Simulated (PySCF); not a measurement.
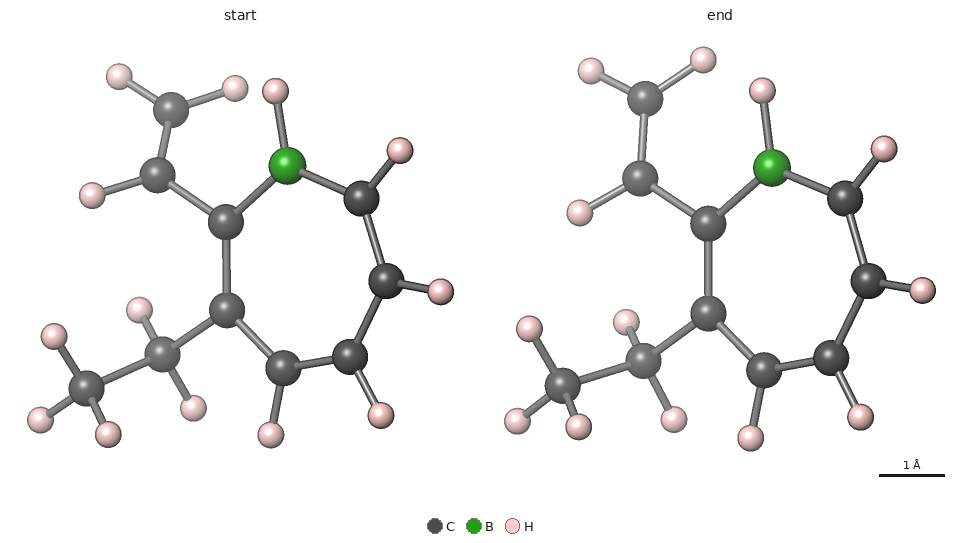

The structure of C$_{10}$H$_{13}$B before (left) and after (right) a relaxation, at one scale.

A ball-and-stick model, seen at a tilt.

The start comes from GFN2-xTB.

All numbers below come from PBE0-D3(BJ)/def2-SVP geometry optimisation, gas phase (PySCF 2.14.0, density-fitted response routines). 

### Summarise the run.

After 8 geometry steps the energy has fallen by 11.7 kJ/mol. The largest force component goes from 0.75 to 0.012 eV/Å. The largest move after the best rigid fit is that of an H atom, 0.71 Å. By element the largest moves are H 0.71 Å, C 0.27 Å, B 0.14 Å. Among the contacts that change: B–H 1.177 → 1.212 Å, C–C 1.379 → 1.399 Å, C–C 1.325 → 1.341 Å, C–H 1.077 → 1.093 Å. Among the angles between lasting bonds that change: C–C–H 119.3° → 116.6°. Among other motions, torsion angles change about C–C by about 25°.

Time and hardware: the PBE0-D3(BJ)/def2-SVP geometry optimisation behind this (24 atoms in its input) took 11 min on one thread (processor not recorded).
